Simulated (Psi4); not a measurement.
# Run report: SO2F2, single-point calculation

- system: SO2F2, multiplicity 3
- method: SVWN5/6-311+G**, UKS (Psi4 1.11)

The geometry is that of the parent species in another charge or spin state. The geometry comes from this level: PBE0-D4/def2-TZVP.

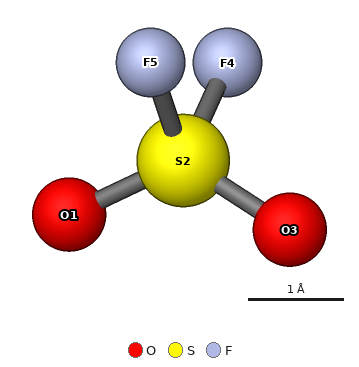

The input geometry (ball-and-stick view, seen at a tilt; atoms are numbered from 1 in the order of the input). Bond lengths as drawn: F–S 1.54 Å and O–S 1.40 Å.

Results in brief:

| quantity | value |
| --- | --- |
| outcome | converged |
| total energy | −744.454367 hartree |
| basis functions | 118 |
| ⟨S²⟩ | 2.002 |
| dipole moment | 0.01 D |
| hardware | 1 thread of Intel Xeon @ 2.50GHz (Skylake/Cascade Lake), 12 GiB of memory available, shared host |
| wall time | 36 s |
| peak memory | 0.69 GiB |

The input (input.dat):
```
memory 1600 mb

molecule mol {
  0 3
  O     -0.388200    -0.151100     1.421700
  S      0.070900    -0.096900     0.095900
  O      1.129600    -0.862200    -0.418700
  F     -1.140900    -0.267600    -0.837400
  F      0.328600     1.377800    -0.261400
  symmetry c1
}

set basis 6-311+G**
set reference uks
set puream true
set e_convergence 1e-09
set d_convergence 1e-08
set scf_type pk
set dft_radial_points 99
set dft_spherical_points 590
set maxiter 100

e_tot, wfn = energy("scf", dft_functional={"name": "SVWN5", "x_functionals": {"LDA_X": {}}, "c_functionals": {"LDA_C_VWN": {}}}, return_wfn=True)
oeprop(wfn, "QUADRUPOLE", "WIBERG_LOWDIN_INDICES", "MAYER_INDICES")
```

Launched with:
```bash
psi4 input.dat output.dat -n 1
```

Output:
```
Psi4 1.11 release

   => Loading Basis Set <=

    Name: 6-311+G**
    Role: ORBITAL
    Keyword: BASIS

         ---------------------------------------------------------
                                   SCF
                              UKS Reference
                        1 Threads,   1525 MiB Core
         ---------------------------------------------------------

  ==> Geometry <==

    Molecular point group: c1
    Full point group: C1

    Geometry (in Angstrom), charge = 0, multiplicity = 3:

       Center              X                  Y                   Z               Mass
    ------------   -----------------  -----------------  -----------------  -----------------
         O           -0.375381542551    -0.168619705453     1.439024900076    15.994914619570
         S            0.083718457449    -0.114419705453     0.113224900076    31.972071174400
         O            1.142418457449    -0.879719705453    -0.401375099924    15.994914619570
         F           -1.128081542551    -0.285119705453    -0.820075099924    18.998403162730
         F            0.341418457449     1.360280294547    -0.244075099924    18.998403162730

  Running in c1 symmetry.

  Rotational constants: A =      0.17039  B =      0.16831  C =      0.16802 [cm^-1]
  Rotational constants: A =   5108.04209  B =   5045.89519  C =   5037.14986 [MHz]
  Nuclear repulsion =  291.836081150759412

  Charge       = 0
  Multiplicity = 3
  Electrons    = 50
  Nalpha       = 26
  Nbeta        = 24

  ==> Algorithm <==

  SCF Algorithm Type is PK.
  DIIS enabled.
  MOM disabled.
  Fractional occupation disabled.
  Guess Type is SAD.
  Energy threshold   = 1.00e-09
  Density threshold  = 1.00e-08
  Integral threshold = 1.00e-12

  ==> Primary Basis <==

  Basis Set: 6-311+G**
    Blend: 6-311+G**
    Number of shells: 54
    Number of basis functions: 118
    Number of Cartesian functions: 123
    Spherical Harmonics?: true
    Max angular momentum: 2

  ==> DFT Potential <==

   => LibXC <=

    Version 7.1.2

   => Composite Functional: SVWN5 <=

    Slater exchange
    Vosko, Wilk & Nusair (VWN5)

    Deriv               =              1
    GGA                 =          FALSE
    Meta                =          FALSE

    Exchange Hybrid     =          FALSE
    MP2 Hybrid          =          FALSE

   => Exchange Functionals <=

    1.0000         XC_LDA_X

   => Correlation Functionals <=

    1.0000     XC_LDA_C_VWN

   => LibXC Density Thresholds  <==

    XC_LDA_C_VWN:  1.00E-15
    XC_LDA_X:  1.00E-15

   => Molecular Quadrature <=

    Radial Scheme          =       TREUTLER
    Pruning Scheme         =           NONE
    Nuclear Scheme         =       TREUTLER

    Blocking Scheme        =         OCTREE
    BS radius alpha        =              1
    Pruning alpha          =              1
    Radial Points          =             99
    Spherical Points       =            590
    Total Points           =         283094
    Total Blocks           =           2120
    Max Points             =            256
    Max Functions          =            116
    Weights Tolerance      =       1.00E-15

  ==> Integral Setup <==

  Using in-core PK algorithm.
   Calculation information:
      Number of atoms:                   5
      Number of AO shells:              54
      Number of primitives:            101
      Number of atomic orbitals:       123
      Number of basis functions:       118

      Integral cutoff                 1.00e-12
      Number of threads:                 1

  Performing in-core PK
  Using 49301462 doubles for integral storage.
  We computed 966893 shell quartets total.
  Whereas there are 1103355 unique shell quartets.

  ==> DiskJK: Disk-Based J/K Matrices <==

    J tasked:                  Yes
    K tasked:                   No
    wK tasked:                  No
    Memory [MiB]:             1029
    Schwarz Cutoff:          1E-12

  Cached 50.0% of DFT collocation blocks in 0.088 [GiB].

  Minimum eigenvalue in the overlap matrix is 4.5580372629E-04.
  Reciprocal condition number of the overlap matrix is 6.0435439103E-05.
    Using symmetric orthogonalization.

  ==> Pre-Iterations <==

  SCF Guess: Superposition of Atomic Densities via on-the-fly atomic UHF (no occupation information).

   -------------------------
    Irrep   Nso     Nmo
   -------------------------
     A        118     118
   -------------------------
    Total     118     118
   -------------------------

  ==> Iterations <==

                        Total Energy        Delta E     RMS |[F,P]|

   @UKS iter SAD:  -745.30165324102552   -7.45302e+02   0.00000e+00
   @UKS iter   1:  -743.90190558880215    1.39975e+00   9.80123e-03 DIIS/ADIIS
   @UKS iter   2:  -739.93372324654911    3.96818e+00   2.69724e-02 DIIS/ADIIS
   @UKS iter   3:  -744.32629207468869   -4.39257e+00   4.91340e-03 DIIS/ADIIS
   @UKS iter   4:  -744.42000116538088   -9.37091e-02   2.44265e-03 DIIS/ADIIS
   @UKS iter   5:  -744.45246993717694   -3.24688e-02   6.48898e-04 DIIS/ADIIS
   @UKS iter   6:  -744.45082197342367    1.64796e-03   7.94805e-04 DIIS/ADIIS
   @UKS iter   7:  -744.45097475708269   -1.52784e-04   7.46515e-04 DIIS/ADIIS
   @UKS iter   8:  -744.45433086670550   -3.35611e-03   7.91861e-05 DIIS
   @UKS iter   9:  -744.45436563894737   -3.47722e-05   1.43750e-05 DIIS
   @UKS iter  10:  -744.45436648327347   -8.44326e-07   9.00692e-06 DIIS
   @UKS iter  11:  -744.45436621624867    2.67025e-07   1.19519e-05 DIIS
   @UKS iter  12:  -744.45436705382417   -8.37575e-07   1.89071e-06 DIIS
   @UKS iter  13:  -744.45436707473982   -2.09156e-08   3.35947e-07 DIIS
   @UKS iter  14:  -744.45436707547697   -7.37145e-10   7.75202e-08 DIIS
   @UKS iter  15:  -744.45436707551391   -3.69482e-11   1.74569e-08 DIIS
   @UKS iter  16:  -744.45436707551585   -1.93268e-12   8.96572e-09 DIIS
  Energy and wave function converged.

  ==> Post-Iterations <==

   Electrons on quadrature grid:
      Nalpha   =   25.9999997054 ; deviation = -2.946e-07
      Nbeta    =   23.9999996751 ; deviation = -3.249e-07
      Ntotal   =   49.9999993805 ; deviation = -6.195e-07

   @Spin Contamination Metric:   2.432444300E-03
   @S^2 Expected:                2.000000000E+00
   @S^2 Observed:                2.002432444E+00
   @S   Expected:                1.000000000E+00
   @S   Observed:                1.000000000E+00

    Orbital Energies [Eh]
    ---------------------

    Alpha Occupied:

       1A    -88.013968     2A    -24.183123     3A    -24.183098
       4A    -18.741028     5A    -18.741008     6A     -7.918658
       7A     -5.972021     8A     -5.971071     9A     -5.970856
      10A     -1.285352    11A     -1.199598    12A     -1.132605
      13A     -1.085240    14A     -0.698741    15A     -0.621625
      16A     -0.586851    17A     -0.564054    18A     -0.500401
      19A     -0.491400    20A     -0.484546    21A     -0.470093
      22A     -0.468470    23A     -0.420012    24A     -0.415720
      25A     -0.402108    26A     -0.095242

    Alpha Virtual:

      27A     -0.062588    28A     -0.030574    29A      0.008519
      30A      0.015699    31A      0.016132    32A      0.019847
      33A      0.069029    34A      0.122219    35A      0.134673
      36A      0.139504    37A      0.149773    38A      0.151560
      39A      0.165752    40A      0.211599    41A      0.222269
      42A      0.226223    43A      0.239090    44A      0.245805
      45A      0.250014    46A      0.258168    47A      0.269897
      48A      0.281525    49A      0.327208    50A      0.344781
      51A      0.359060    52A      0.368237    53A      0.509532
      54A      0.526980    55A      0.706912    56A      0.775963
      57A      0.813700    58A      0.880239    59A      0.919072
      60A      0.949769    61A      0.951780    62A      0.954088
      63A      0.982830    64A      0.996274    65A      1.159153
      66A      1.203813    67A      1.212353    68A      1.252899
      69A      1.282453    70A      1.289937    71A      1.344773
      72A      1.455492    73A      1.582249    74A      1.610591
      75A      1.670009    76A      1.781698    77A      1.871286
      78A      2.563044    79A      2.570106    80A      2.587671
      81A      2.623509    82A      2.635809    83A      2.765977
      84A      2.784248    85A      2.926430    86A      3.282582
      87A      3.389917    88A      3.567812    89A      3.577893
      90A      3.584317    91A      3.592524    92A      3.592668
      93A      3.603079    94A      3.680047    95A      3.769289
      96A      3.982201    97A      4.083726    98A      4.660455
      99A      4.690958   100A      4.696176   101A      4.727650
     102A      4.918627   103A      5.045328   104A      5.972689
     105A      6.035819   106A      6.061793   107A      6.093622
     108A      6.131571   109A      6.170370   110A      7.948906
     111A     16.893064   112A     16.985216   113A     17.189081
     114A     49.561702   115A     49.607267   116A     66.518852
     117A     66.544866   118A    188.917036

    Beta Occupied:

       1A    -88.011232     2A    -24.175471     3A    -24.175442
       4A    -18.723618     5A    -18.723601     6A     -7.915489
       7A     -5.968832     8A     -5.968343     9A     -5.967375
      10A     -1.269722    11A     -1.186156    12A     -1.107224
      13A     -1.053962    14A     -0.684165    15A     -0.608954
      16A     -0.564769    17A     -0.545804    18A     -0.488060
      19A     -0.477531    20A     -0.463293    21A     -0.455351
      22A     -0.436527    23A     -0.406368    24A     -0.383095

    Beta Virtual:

      25A     -0.371767    26A     -0.073535    27A     -0.043599
      28A     -0.009010    29A      0.021267    30A      0.023283
      31A      0.024123    32A      0.029631    33A      0.085219
      34A      0.132852    35A      0.144685    36A      0.148449
      37A      0.159932    38A      0.161387    39A      0.174389
      40A      0.221916    41A      0.231710    42A      0.234716
      43A      0.247302    44A      0.253476    45A      0.258063
      46A      0.267199    47A      0.278378    48A      0.289824
      49A      0.336332    50A      0.352319    51A      0.367792
      52A      0.375244    53A      0.526055    54A      0.540084
      55A      0.716981    56A      0.792045    57A      0.826703
      58A      0.899459    59A      0.930997    60A      0.964285
      61A      0.969602    62A      0.979910    63A      1.001551
      64A      1.017634    65A      1.166843    66A      1.212598
      67A      1.220456    68A      1.262789    69A      1.292914
      70A      1.297652    71A      1.364883    72A      1.475781
      73A      1.594029    74A      1.622119    75A      1.681006
      76A      1.791293    77A      1.882044    78A      2.599899
      79A      2.608327    80A      2.626000    81A      2.659098
      82A      2.672575    83A      2.785272    84A      2.802781
      85A      2.964817    86A      3.307541    87A      3.417908
      88A      3.578194    89A      3.588127    90A      3.594749
      91A      3.602915    92A      3.603036    93A      3.617424
      94A      3.690883    95A      3.784117    96A      3.996201
      97A      4.096829    98A      4.710726    99A      4.712134
     100A      4.743465   101A      4.748713   102A      4.945393
     103A      5.075824   104A      5.981682   105A      6.049558
     106A      6.073919   107A      6.107446   108A      6.146259
     109A      6.181568   110A      7.956219   111A     16.896667
     112A     16.988344   113A     17.191851   114A     49.584777
     115A     49.630351   116A     66.528617   117A     66.554635
     118A    188.921049

    Final Occupation by Irrep:
              A
    DOCC [    24 ]
    SOCC [     2 ]
    NA   [    26 ]
    NB   [    24 ]

  @UKS Final Energy:  -744.45436707551585

   => Energetics <=

    Nuclear Repulsion Energy =            291.8360811507594121
    One-Electron Energy =               -1611.2831605088460947
    Two-Electron Energy =                 635.1475060421187209
    DFT Exchange-Correlation Energy =     -60.1547937595478359
    Empirical Dispersion Energy =           0.0000000000000000
    VV10 Nonlocal Energy =                  0.0000000000000000
    Total Energy =                       -744.4543670755158473

  UHF NO Occupations:
  HONO-2 :   24  A 1.9992268
  HONO-1 :   25  A 1.0000000
  HONO-0 :   26  A 1.0000000
  LUNO+0 :   27  A 0.0007732
  LUNO+1 :   28  A 0.0000926
  LUNO+2 :   29  A 0.0000576
  LUNO+3 :   30  A 0.0000538

Computation Completed

Properties will be evaluated at   0.000000,   0.000000,   0.000000 [a0]

Properties computed using the SCF density matrix

 Multipole Moments:

 ------------------------------------------------------------------------------------
     Multipole            Electronic (a.u.)      Nuclear  (a.u.)        Total (a.u.)
 ------------------------------------------------------------------------------------

 L = 1.  Multiply by 2.5417464519 to convert [e a0] to [Debye]
 Dipole X            :         -0.7502195            0.7479968           -0.0022227
 Dipole Y            :          1.0251576           -1.0223140            0.0028436
 Dipole Z            :         -1.0147753            1.0118444           -0.0029309
 Magnitude           :                                                    0.0046494

 ------------------------------------------------------------------------------------

	total time  =         34 seconds =       0.57 minutes

Properties will be evaluated at   0.000000,   0.000000,   0.000000 [a0]
OEProp: No title given, name of density matrix used for the following properties is 'SCF alpha density'

 Multipole Moments:

 ------------------------------------------------------------------------------------
     Multipole            Electronic (a.u.)      Nuclear  (a.u.)        Total (a.u.)
 ------------------------------------------------------------------------------------

 L = 1.  Multiply by 2.5417464519 to convert [e a0] to [Debye]
 Dipole X            :         -0.7502195            0.7479968           -0.0022227
 Dipole Y            :          1.0251576           -1.0223140            0.0028436
 Dipole Z            :         -1.0147753            1.0118444           -0.0029309
 Magnitude           :                                                    0.0046494

 L = 2.  Multiply by 1.3450342976 to convert [e a0^2] to [Debye ang]
 Quadrupole XX       :       -113.3972771           86.3576364          -27.0396407
 Quadrupole XY       :          2.1781304           -2.1868751           -0.0087447
 Quadrupole XZ       :          1.0281069           -0.9359436            0.0921633
 Quadrupole YY       :       -112.7330016           85.7522881          -26.9807134
 Quadrupole YZ       :          0.6691413           -0.7406543           -0.0715130
 Quadrupole ZZ       :       -115.0671408           88.0236681          -27.0434727
 Traceless XX        :          0.3351961           -0.3535612           -0.0183651
 Traceless YY        :          0.9994716           -0.9589094            0.0405622
 Traceless ZZ        :         -1.3346677            1.3124706           -0.0221971

 ------------------------------------------------------------------------------------

  Mayer Bond Indices:

  Total Bond Index:
  Irrep: 1 Size: 5 x 5

                 1                   2                   3                   4                   5

    1     0.00000000000000     1.03312742980367     0.21638340297556    -0.02530476800351    -0.02530023970023
    2     1.03312742980367     0.00000000000000     1.03307377319376     0.94741576053358     0.94726228358275
    3     0.21638340297556     1.03307377319376     0.00000000000000    -0.02532394481195    -0.02529912109150
    4    -0.02530476800351     0.94741576053358    -0.02532394481195     0.00000000000000     0.02125658156427
    5    -0.02530023970023     0.94726228358275    -0.02529912109150     0.02125658156427     0.00000000000000

  Alpha Contribution:
  Irrep: 1 Size: 5 x 5

                 1                   2                   3                   4                   5

    1     0.00000000000000     0.16923249711355     0.02358339422082    -0.03100515962202    -0.03100262662963
    2     0.16923249711355     0.00000000000000     0.16910052192398     0.29046426123565     0.29028228360908
    3     0.02358339422082     0.16910052192398     0.00000000000000    -0.03099814621296    -0.03099787802100
    4    -0.03100515962202     0.29046426123565    -0.03099814621296     0.00000000000000    -0.00227934943174
    5    -0.03100262662963     0.29028228360908    -0.03099787802100    -0.00227934943174     0.00000000000000

  Beta Contribution:
  Irrep: 1 Size: 5 x 5

                 1                   2                   3                   4                   5

    1     0.00000000000000     0.86389493269012     0.19280000875474     0.00570039161851     0.00570238692939
    2     0.86389493269012     0.00000000000000     0.86397325126978     0.65695149929793     0.65697999997368
    3     0.19280000875474     0.86397325126978     0.00000000000000     0.00567420140101     0.00569875692950
    4     0.00570039161851     0.65695149929793     0.00567420140101     0.00000000000000     0.02353593099601
    5     0.00570238692939     0.65697999997368     0.00569875692950     0.02353593099601     0.00000000000000

  Atomic Valences:

 #  #
 Irrep: 1
      1:    1.198905825075495
      2:    3.960879247113760
      3:    1.198834110265867
      4:    0.918043629282390
      5:    0.917919504355290

  Wiberg Bond Indices using Orthogonal Lowdin Orbitals:

  Total Bond Index:
  Irrep: 1 Size: 5 x 5

                 1                   2                   3                   4                   5

    1     0.00000000000000     1.96412595588878     0.41756656766444     0.21627158171940     0.21628113556911
    2     1.96412595588878     0.00000000000000     1.96429313809298     1.20739357393676     1.20729583298074
    3     0.41756656766444     1.96429313809298     0.00000000000000     0.21624682222454     0.21627853113917
    4     0.21627158171940     1.20739357393676     0.21624682222454     0.00000000000000     0.18912728157393
    5     0.21628113556911     1.20729583298074     0.21627853113917     0.18912728157393     0.00000000000000

  Alpha Contribution:
  Irrep: 1 Size: 5 x 5

                 1                   2                   3                   4                   5

    1     0.00000000000000     1.02685643670670     0.10710106754404     0.09466084472206     0.09464645203253
    2     1.02685643670670     0.00000000000000     1.02694297500425     0.59393274293309     0.59386287930341
    3     0.10710106754404     1.02694297500425     0.00000000000000     0.09465288890368     0.09465341127638
    4     0.09466084472206     0.59393274293309     0.09465288890368     0.00000000000000     0.08533203274502
    5     0.09464645203253     0.59386287930341     0.09465341127638     0.08533203274502     0.00000000000000

  Beta Contribution:
  Irrep: 1 Size: 5 x 5

                 1                   2                   3                   4                   5

    1     0.00000000000000     0.93726951918208     0.31046550012039     0.12161073699734     0.12163468353659
    2     0.93726951918208     0.00000000000000     0.93735016308873     0.61346083100367     0.61343295367733
    3     0.31046550012039     0.93735016308873     0.00000000000000     0.12159393332087     0.12162511986278
    4     0.12161073699734     0.61346083100367     0.12159393332087     0.00000000000000     0.10379524882890
    5     0.12163468353659     0.61343295367733     0.12162511986278     0.10379524882890     0.00000000000000

  Atomic Valences:

 #  #
 Irrep: 1
      1:    2.814245240841737
      2:    6.343108500899264
      3:    2.814385059121128
      4:    1.829039259454640
      5:    1.828982781262947

    Psi4 run time: 0:00:33.50
```
